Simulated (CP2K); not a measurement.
**GaNH2ClF (SMILES [NH2][Ga]([F])[Cl]) at PM6**

What is the vertical ionisation energy of GaNH2ClF at PM6? 

Program for the calculation: CP2K 2026.2.

6 further runs of the same task are left out: 6 set aside as unsound or not needed. Runs told in other sessions of the task aren't counted.

### 1 The system as given

GaNH2ClF has 6 atoms, charge 0, and is taken as a singlet. As SMILES, `[NH2][Ga]([F])[Cl]`. The shape is that of a PBE0-D4/def2-TZVP optimisation.

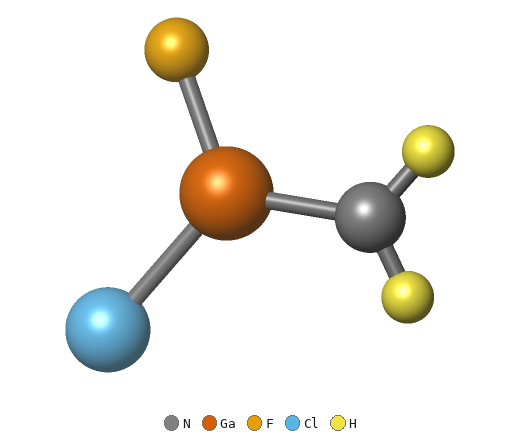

Viewed from a chosen angle; nitrogen grey, gallium orange, fluorine amber, chlorine blue, hydrogen yellow.

### 2 A single-point energy at PM6

mol.inp reads:

```
&GLOBAL
 PROJECT_NAME mol
 RUN_TYPE ENERGY
 PRINT_LEVEL MEDIUM
&END GLOBAL
&FORCE_EVAL
 METHOD Quickstep
 &DFT
  &QS
   METHOD PM6
   EPS_DEFAULT 1.0E-10
   &SE
    &COULOMB
     CUTOFF [angstrom] 50
     RC_RANGE [angstrom] 0
    &END COULOMB
    &EXCHANGE
     CUTOFF [angstrom] 50
     RC_RANGE [angstrom] 0
    &END EXCHANGE
   &END SE
  &END QS
  ! no periodic images
  &POISSON
   PERIODIC NONE
   POISSON_SOLVER ANALYTIC
  &END POISSON
  ! self-consistent field
  &SCF
   SCF_GUESS ATOMIC
   EPS_SCF 1.0E-06
   MAX_SCF 50
   &OT
    MINIMIZER DIIS
    PRECONDITIONER FULL_ALL
   &END OT
   &OUTER_SCF
    EPS_SCF 1.0E-06
    MAX_SCF 10
   &END OUTER_SCF
  &END SCF
  ! extra output
  &PRINT
   &MOMENTS
    PERIODIC F
    REFERENCE COM
    MAX_MOMENT 1
   &END MOMENTS
   &MO_CUBES
    NLUMO 5
    NHOMO -1
    WRITE_CUBE F
   &END MO_CUBES
   &HIRSHFELD OFF
   &END HIRSHFELD
  &END PRINT
 &END DFT
 ! atoms, cell and kinds
 &SUBSYS
  ! vacuum box
  &CELL
   ABC 10.6 11.9 10.1
   PERIODIC NONE
  &END CELL
  &COORD
   N     -0.193400     1.027000    -0.045900
   Ga     0.233000    -0.711000     0.012900
   F      1.569300    -1.221300     1.009300
   Cl    -0.740100    -2.208600    -1.123700
   H      0.201900     1.691500     0.596800
   H     -1.028600     1.358600    -0.495600
  &END COORD
  &TOPOLOGY
   &CENTER_COORDINATES
   &END CENTER_COORDINATES
  &END TOPOLOGY
 &END SUBSYS
&END FORCE_EVAL
```

Launch:

```
$ OMP_NUM_THREADS=1 cp2k.psmp -i mol.inp > mol.out 2>&1
```

The program printed:

```text
CP2K| version string:                                       CP2K version 2026.2
[...]
 GLOBAL| Method name                                                        CP2K
[...]
 GLOBAL| Run type                                                         ENERGY
[...]
                             - Atoms:                                          6
[...]
                             - Spherical basis functions:                     23
[...]
 Number of electrons:                                                         24
[...]
     1 OT DIIS     0.15E+00    0.0     0.32475647       -33.1548376152 -3.32E+01
[...]
     4 OT DIIS     0.15E+00    0.0     0.00000030       -36.5287137192 -8.68E-11
  *** SCF run converged in     4 steps ***
  Core-core repulsion energy [eV]:                           1117.09109490614469
  Core Hamiltonian energy [eV]:                             -1630.62825827442248
  Two-electron integral energy [eV]:                         -960.91937486165739
  Electronic energy [eV]:                                   -2111.08794570525151
  Total energy [eV]:                                         -993.99685079910637
  Atomic reference energy [eV]:                               990.03007998999806
  Heat of formation [kcal/mol]:                               -91.47591522924247
[...]
 SE_DIPOLE| Moment [Debye]          1.76197025      -2.94496653       0.07911291
 SE_DIPOLE| Derivative [a.u.]       0.00000000       0.00000000       0.00000000
 *** WARNING in qs_scf_post_se.F:140 :: Printing of MO cube files not ***
 *** implemented for Semi-Empirical method.                           ***
 ENERGY| Total FORCE_EVAL ( QS ) energy [hartree]            -36.528713719189014
[...]
```

It took 0.5 s on 1 thread of Arm Neoverse V2, shared host.

### 3 The doublet cation, same level

job.inp reads:

```
&GLOBAL
  PROJECT job
  RUN_TYPE ENERGY
  PRINT_LEVEL MEDIUM
&END

&FORCE_EVAL
  METHOD Quickstep
  &DFT
    CHARGE 1
    MULTIPLICITY 2
    LSD T
    &QS
      METHOD PM6
      EPS_DEFAULT 1.0E-10
      &SE
        &COULOMB
          CUTOFF [angstrom] 50
          RC_RANGE [angstrom] 0
        &END
        &EXCHANGE
          CUTOFF [angstrom] 50
          RC_RANGE [angstrom] 0
        &END
      &END
    &END
    ! no periodic images
    &POISSON
      PERIODIC NONE
      POISSON_SOLVER ANALYTIC
    &END
    &SCF
      SCF_GUESS ATOMIC
      EPS_SCF 1.0E-06
      MAX_SCF 50
      &OT
        MINIMIZER DIIS
        PRECONDITIONER FULL_ALL
      &END
      &OUTER_SCF
        EPS_SCF 1.0E-06
        MAX_SCF 10
      &END
    &END
    &PRINT
      &MOMENTS
        PERIODIC F
        REFERENCE COM
        MAX_MOMENT 1
      &END
      &MO_CUBES
        NLUMO 5
        NHOMO -1
        WRITE_CUBE F
      &END
      &HIRSHFELD OFF
      &END
    &END
  &END
  ! atoms, cell and kinds
  &SUBSYS
    ! vacuum box
    &CELL
      ABC 10.6 11.9 10.1
      PERIODIC NONE
    &END
    &COORD
      N     -0.193400     1.027000    -0.045900
      Ga     0.233000    -0.711000     0.012900
      F      1.569300    -1.221300     1.009300
      Cl    -0.740100    -2.208600    -1.123700
      H      0.201900     1.691500     0.596800
      H     -1.028600     1.358600    -0.495600
    &END
    &TOPOLOGY
      &CENTER_COORDINATES
      &END
    &END
  &END
&END
```

Launch:

```
$ OMP_NUM_THREADS=1 cp2k.psmp -i job.inp -o job.out
```

The program printed:

```text
CP2K| version string:                                       CP2K version 2026.2
[...]
 GLOBAL| Method name                                                        CP2K
[...]
 GLOBAL| Run type                                                         ENERGY
[...]
                             - Atoms:                                          6
[...]
                             - Spherical basis functions:                     23
[...]
 Number of electrons:                                                         12
[...]
     1 OT DIIS     0.15E+00    0.0     0.17354654       -32.6384676902 -3.26E+01
[...]
     6 OT DIIS     0.15E+00    0.0     0.00000085       -36.1624360323 -2.89E-10
  *** SCF run converged in     6 steps ***
  Core-core repulsion energy [eV]:                           1117.09109490614469
  Core Hamiltonian energy [eV]:                             -1573.19803675477965
  Two-electron integral energy [eV]:                        -1055.84597242903146
  Electronic energy [eV]:                                   -2101.12102296929515
  Total energy [eV]:                                         -984.02992806315069
  Atomic reference energy [eV]:                               990.03007998999806
  Heat of formation [kcal/mol]:                               138.36680147050311
[...]
 SE_DIPOLE| Moment [Debye]          2.77849266      -7.71460646       0.32116912
 SE_DIPOLE| Derivative [a.u.]       0.00000000       0.00000000       0.00000000
 *** WARNING in qs_scf_post_se.F:140 :: Printing of MO cube files not ***
 *** implemented for Semi-Empirical method.                           ***
 ENERGY| Total FORCE_EVAL ( QS ) energy [hartree]            -36.162436032302672
[...]
```

Run time: 1.4 s. Hardware: 1 thread of Arm Neoverse V2, shared host.

### 4 Summary of results

Level: PM6.

| quantity | value |
| --- | --- |
| singlet GaNH2ClF: total energy | -36.52871 Eh |
| singlet GaNH2ClF: dipole moment | 3.43 D |
| singlet GaNH2ClF: heat of formation | -91.5 kcal/mol |
| doublet cation: total energy | -36.16244 Eh |
| doublet cation: heat of formation | 138.4 kcal/mol |
| vertical ionisation energy (to the doublet cation) | 9.967 eV |

**Reading.** The vertical ionisation energy comes to 9.97 eV (962 kJ/mol).
